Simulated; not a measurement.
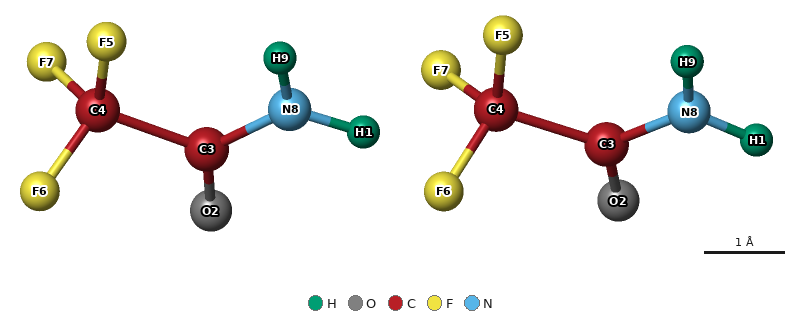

Two geometries of C₂H₂F₃NO, drawn at one scale. One is the start of a relaxation, the other its converged end. The picture is a ball-and-stick view, seen from a free direction.

Level of theory: RKS PBE0/def2-SVP. (no spin polarisation; force threshold 0.03 eV/Å; at most 50 steps)

Which one is relaxed?

The left one is the relaxed one. The run was meant to prepare an end point of a later path (reaction) calculation, from a guessed geometry; whether the relaxed structure still is that end point isn't judged here. O2 moves most after the best rigid fit: 0.16 Å. By element the largest moves are O 0.16 Å, H 0.16 Å, F 0.13 Å, N 0.07 Å, C 0.06 Å. Some distances before and after: C3–N8 1.340 → 1.348 Å, C3–C4 1.539 → 1.545 Å. Bond angles that change, for instance: H1–N8–C3 108.6° → 118.2°, C3–N8–H9 127.0° → 121.9°, O2–C3–N8 121.5° → 126.3°. Over 10 geometry steps the energy falls by 2.12 kcal/mol. The largest force component goes from 0.67 to 0.015 eV/Å.

Run time: the PBE0/def2-SVP relaxation behind this (9 atoms in its input) needed 38 s on 2 threads of Intel Xeon Platinum 8259CL (Skylake/Cascade Lake), with a peak memory of 0.26 GiB. The host was shared, and the program was a development build.
